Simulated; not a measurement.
# K (omega type): how the settings move a relaxation

How sensitive is a relaxation of K (omega type) to its settings? A reference run comes first, then two runs with altered input.

Computed with an electronic-structure code (reference: DFT, PBE, PAW with the program's default frozen-core files, scalar-relativistic, unless a step's input says otherwise).

### Step 1. The system as given

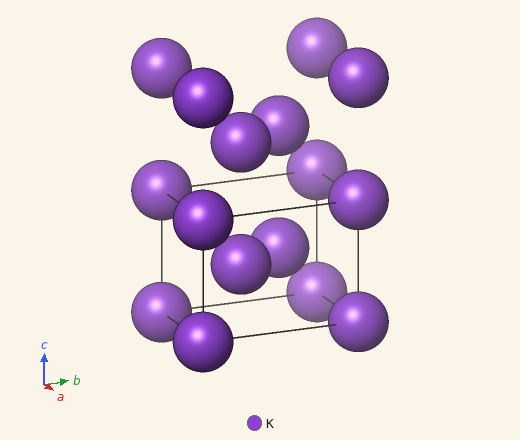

Start, viewed slightly off an axis; potassium purple. 1×1×2 cells are drawn. Atoms on the faces are drawn again on the opposite ones.

As a file:

```cif
data_structure
_symmetry_space_group_name_H-M 'P 1'
_symmetry_Int_Tables_number 1
_cell_length_a 6.5554
_cell_length_b 6.5554
_cell_length_c 3.8955
_cell_angle_alpha 90.000
_cell_angle_beta 90.000
_cell_angle_gamma 120.000
_cell_volume 144.98
loop_
_atom_site_label
_atom_site_type_symbol
_atom_site_fract_x
_atom_site_fract_y
_atom_site_fract_z
_atom_site_occupancy
K1 K 0.00000 0.00000 0.00000 1
K2 K 0.33333 0.66667 0.50000 1
K3 K 0.66667 0.33333 0.50000 1
```

### Step 2. Baseline

input.yaml reads:

```yaml
crystal:
  lattice:
    - [6.555447766, 0.0, 0.0]
    - [-3.277723883, 5.6771842985, 0.0]
    - [0.0, 0.0, 3.8954652531]
  atoms:
    - { symbol: K, position: [0.0, 0.0, 0.0] }
    - { symbol: K, position: [0.3333333333, 0.6666666667, 0.5] }
    - { symbol: K, position: [0.6666666667, 0.3333333333, 0.5] }
kpoints:
  mp_grid: { grid: [5, 5, 7] }
scf:
  occupations: { method: fermi_dirac, width: 0.1 }
hamiltonian:
  xc: pbe
  pseudopotentials: { kind: paw }
output:
  forces: true
  stress: true
  write_density: true
  write_potential: true
  elf: true
  volumetric_format: npy
relax:
  f_tol: 0.005
  max_steps: 30
  cell: { stress_tol: 0.27, fix: [volume] }
```

Command:

```sh
> dft run input.yaml --threads 1 --pin off --max-ram 3072MiB --backend cpu --events-out ev --progress --plain --runs-dir out
```

Excerpt of the output:

```text
[...]
Basis set: ecut = 420 eV, 2809 PW (Γ), exchange–correlation on 90×90×54 points (8 copies of the dense FFT grid, shifted against one another)
[...]
k-points: 20 of 175
[...]
SCF iter   1: F=—  HF=-4612.790523 eV  |F-HF|=—  |Δ(HF+E_count)|=         —  Δρ=4.43e-4  dr2=9.57e-4  ethr=1.77e-3  ⟨swp⟩=5.8  Hψ=1798  notcnv=0
preconditioner: auto → Kerker (q_TF=auto, 2.062 Å⁻¹)  [metal: Δε(μ)=0.255 eV  Ē_g=2.438 eV  σ=0.100 eV  W_gap=0.46  n_scr=26 (ndim 8)  ℏωp=5.3 eV  f_vac=0.000  D(μ)=1.78/eV (n_scr^D=6)]
SCF iter   2: F=—  HF=-4612.788360 eV  |F-HF|=—  |Δ(HF+E_count)|=   2.16e-3  Δρ=3.74e-4  dr2=6.82e-4  ethr=3.55e-6  ⟨swp⟩=2.5  Hψ=756  notcnv=0
[...]
relax step   1: F+E_penalty+E_count = -4612.78821484 eV  Δ(F+E_penalty+E_count) = +0.000e0 eV  max|allowed force component| = 8.095e-18 eV/Å  Δτ_max = 0.0000 Å  P = +3.355 GPa  Ω = 144.976 Å³  fix = [volume]  reactions: volume +3.355 GPa  (7 SCF iters, dr2 thr
[...]
SCF iter   3: F=—  HF=-4612.788215 eV  |F-HF|=—  |Δ(HF+E_count)|=   1.18e-9  Δρ=9.46e-7  dr2=4.04e-9  ethr=6.45e-11  ⟨swp⟩=2.0  Hψ=629  notcnv=0
SCF iter   4: F=-4612.788215 eV  HF=-4612.788215 eV  |F-HF|=5.46e-12  |Δ(HF+E_count)|=  3.44e-10  Δρ=1.63e-7  dr2=5.64e-11  ethr=3.24e-12  ⟨swp⟩=4.6  Hψ=1840  notcnv=0
[...]
relax step   2: F+E_penalty+E_count = -4612.78821484 eV  Δ(F+E_penalty+E_count) = -7.381e-9 eV  max|allowed force component| = 5.782e-18 eV/Å  Δτ_max = 0.0000 Å  P = +3.355 GPa  Ω = 144.976 Å³  fix = [volume]  reactions: volume +3.355 GPa  stress off target by
[...]
SCF converged after 4 iterations
Free energy (F): -4612.788215 eV
[...]
E sigma→0 (E₀):  -4612.757722 eV
[...]
Fermi energy:    3.905836 eV
[...]
  P = ⅓ Tr σ = 3.3545 GPa (33.545 kbar)
[...]
--- Relaxed structure (1 steps of the walk, 1 accepted, 1 SCFs on fresh bases) ---
[...]
```

It took 4.8 s on 1 thread of Arm Neoverse V2, shared host; peak memory 0.34 GiB.

### Step 3. Changed: xc pbesol, ecutwfc 250 eV

Edit input.yaml of step 2 so:

```diff
@@ -14,3 +14,3 @@
 hamiltonian:
-  xc: pbe
+  xc: pbesol
   pseudopotentials: { kind: paw }
@@ -27 +27,3 @@
   cell: { stress_tol: 0.27, fix: [volume] }
+basis:
+  ecutwfc: "250 eV"
```

Command:

```sh
> dft run input.yaml --threads 1 --pin off --max-ram 3072MiB --backend cpu --events-out ev --progress --plain --runs-dir out
```

Standard output, shortened:

```text
Warning: basis.ecutwfc = 250 eV is below the records' recommended 420 eV, and the density's cutoff is lower with it unless basis.ecutrho_ratio is high enough to keep the records' density cutoff: compare with a run at a higher cutoff
[...]
Pseudopotentials: kind: paw
Pseudopotential: K, paw, valence charge 9, recommended cutoff 420 eV (normal)
Functional definition: PBEsol
[...]
Crystal: 3 atoms, lattice volume = 144.976 Å³
Basis set: ecut = 250 eV, 1289 PW (Γ), exchange–correlation on 72×72×48 points (8 copies of the dense FFT grid, shifted against one another)
Bands: 18, of which v1, the nominal top of the filled ones, is band 14 counted from 1 (13 counted from 0)
Symmetry: 24 space group operations
Space group: P6/mmm (ITA 191), of the structure as read, at distance tolerance 5.3e-5 Å
k-points: 20 of 175
[...]
SCF iter   1: F=—  HF=-4547.222517 eV  |F-HF|=—  |Δ(HF+E_count)|=         —  Δρ=5.34e-3  dr2=1.89e-2  ethr=1.77e-3  ⟨swp⟩=5.6  Hψ=1743  notcnv=0
[...]
relax step   1: F+E_penalty+E_count = -4547.21370114 eV  Δ(F+E_penalty+E_count) = +0.000e0 eV  max|allowed force component| = 8.095e-18 eV/Å  Δτ_max = 0.0000 Å  P = +2.951 GPa  Ω = 144.976 Å³  fix = [volume]  reactions: volume +2.951 GPa  (7 SCF iters, dr2 threshold 1.00e-7 eV, accepted)
[...]
relax step   2: F+E_penalty+E_count = -4547.21370114 eV  Δ(F+E_penalty+E_count) = -5.948e-9 eV  max|allowed force component| = 9.252e-18 eV/Å  Δτ_max = 0.0000 Å  P = +2.951 GPa  Ω = 144.976 Å³  fix = [volume]  reactions: volume +2.951 GPa  stress off target by 2.33e-2 GPa on what of the [...]
SCF converged after 4 iterations
Free energy (F): -4547.213701 eV
[...]
E sigma→0 (E₀):  -4547.183511 eV
Entropy (-TS):   -0.060381 eV (-20.127 meV/atom)
Fermi energy:    3.830426 eV
[...]
--- Forces (eV/Å), atoms counted from 1 ---
  atom   1  K     -0.00000000    -0.00000000     0.00000000
  atom   2  K      0.00000000     0.00000000     0.00000000
  atom   3  K      0.00000000    -0.00000000    -0.00000000
[...]
--- Stress (GPa, compression-positive) ---
        2.939713      -0.000000       0.000000
        0.000000       2.939713       0.000000
        0.000000       0.000000       2.974673
  P = ⅓ Tr σ = 2.9514 GPa (29.514 kbar)
--- Band table (eV; the first three rows and the last of 20) ---
  k-point 0: bands = ["-28.1546", "-28.1227", "-27.9852", "-11.7874", "-11.7874", "-11.6423", "-11.6423", "-11.5757", "-11.5358", "-11.4781", "-11.4781", "-11.4238", "1.0433", "5.1348", "5.1348", "5.1533", "5.1533", "5.3772"]
[...]
--- Relaxed structure (1 steps of the walk, 1 accepted, 1 SCFs on fresh bases) ---
  F+E_penalty+E_count = -4547.21370114 eV   max|allowed force component| = 9.252e-18 eV/Å   (the final SCF, on the basis selected at the relaxed cell)
  cell:  # Å, volume = 144.9755 Å³
    - [6.555447765978092, 0.0, 0.0]
    - [-3.277723882989046, 5.6771842985189735, 0.0]
    - [0.0, 0.0, 3.8954652531]
  atoms:
    - { symbol: K, position: [0.0, 0.0, 0.0] }
    - { symbol: K, position: [0.3333333333333333, 0.6666666666666666, 0.5] }
    - { symbol: K, position: [0.6666666666666666, 0.3333333333333333, 0.5] }
```

Wall time 2.4 s (1 thread of Arm Neoverse V2, shared host); peak memory 0.28 GiB.

Total energies don't compare across a change of functional; the pressure goes from 3.4 to 3.0 GPa. The cutoff changed too. The cutoff is under what these potentials recommend, as the log warns, so basis error is mixed in. Cost: 2.4 s against 4.8 s.

### Step 4. Variant: mixing.algorithm msr1, mixing.beta 0.3, mixing.ndim 8, ecutwfc 450 eV

Edit input.yaml of step 2 so:

```diff
@@ -13,2 +13,3 @@
   occupations: { method: fermi_dirac, width: 0.1 }
+  mixing: { algorithm: msr1, beta: 0.3, ndim: 8 }
 hamiltonian:
@@ -19,6 +20,2 @@
   stress: true
-  write_density: true
-  write_potential: true
-  elf: true
-  volumetric_format: npy
 relax:
@@ -27 +24,3 @@
   cell: { stress_tol: 0.27, fix: [volume] }
+basis:
+  ecutwfc: "450 eV"
```

Command:

```sh
> dft run input.yaml --threads 1 --pin off --max-ram 3072MiB --backend cpu --events-out ev --progress --plain --runs-dir out
```

Standard output, shortened:

```text
[...]
[... 2 set-up lines as earlier in the session ...]
Functional definition: PBE
[...]
Crystal: 3 atoms, lattice volume = 144.976 Å³
Basis set: ecut = 450 eV, 3157 PW (Γ), exchange–correlation on 96×96×54 points (8 copies of the dense FFT grid, shifted against one another)
Bands: 18, of which v1, the nominal top of the filled ones, is band 14 counted from 1 (13 counted from 0)
[... 2 set-up lines as earlier in the session ...]
k-points: 20 of 175
[...]
SCF iter   1: F=—  HF=-4612.790669 eV  |F-HF|=—  |Δ(HF+E_count)|=         —  Δρ=4.49e-4  dr2=9.60e-4  ethr=1.77e-3  ⟨swp⟩=5.8  Hψ=1801  notcnv=0
[...]
Fermi energy:    3.905738 eV
[...]
--- Forces (eV/Å), atoms counted from 1 ---
  atom   1  K      0.00000000     0.00000000     0.00000000
  atom   2  K      0.00000000     0.00000000     0.00000000
  atom   3  K      0.00000000    -0.00000000    -0.00000000
[...]
--- Stress (GPa, compression-positive) ---
        3.356981       0.000000       0.000000
        0.000000       3.356981       0.000000
        0.000000       0.000000       3.348247
  P = ⅓ Tr σ = 3.3541 GPa (33.541 kbar)
--- Relaxed structure (1 steps of the walk, 1 accepted, 1 SCFs on fresh bases) ---
  F+E_penalty+E_count = -4612.78835697 eV   max|allowed force component| = 7.517e-18 eV/Å   (the final SCF, on the basis selected at the relaxed cell)
  cell:  # Å, volume = 144.9755 Å³
    - [6.555447765978092, 0.0, 0.0]
    - [-3.277723882989046, 5.6771842985189735, 0.0]
    - [0.0, 0.0, 3.8954652531]
  atoms:
    - { symbol: K, position: [0.0, 0.0, 0.0] }
    - { symbol: K, position: [0.3333333333333333, 0.6666666666666666, 0.5] }
    - { symbol: K, position: [0.6666666666666666, 0.3333333333333333, 0.5] }
```

Run time: 4.5 s. Hardware: 1 thread of Arm Neoverse V2, shared host; peak memory 0.34 GiB.

Changing the mixing and cutoff hardly moves the energy: 0.0 meV/atom.

### Step 5. Comparison

```csv
run,ending,energy change,pressure (GPa),gap (eV),force (eV/Å),cycles,time
reference,converged,0,3.4,0.00,0.00,11,4.8 s
"1: xc pbesol, ecutwfc 250 eV",converged,not comparable,3.0,0.00,0.00,11,2.4 s
"2: mixing.algorithm msr1, mixing.beta 0.3, mixing.ndim 8, ecutwfc 450 eV",converged,0.0 meV/atom,3.4,0.00,0.00,12,4.5 s
```

Times don't compare one to one where runs were asked for different outputs or read a saved state (see the inputs); cycles may leave out searches for a lower state.

«mixing.algorithm msr1, mixing.beta 0.3, mixing.ndim 8, ecutwfc 450 eV» leaves the energy as it was. Run 1 ran under the cutoff that the potentials recommend, as the log warns, so basis error is mixed into its values.
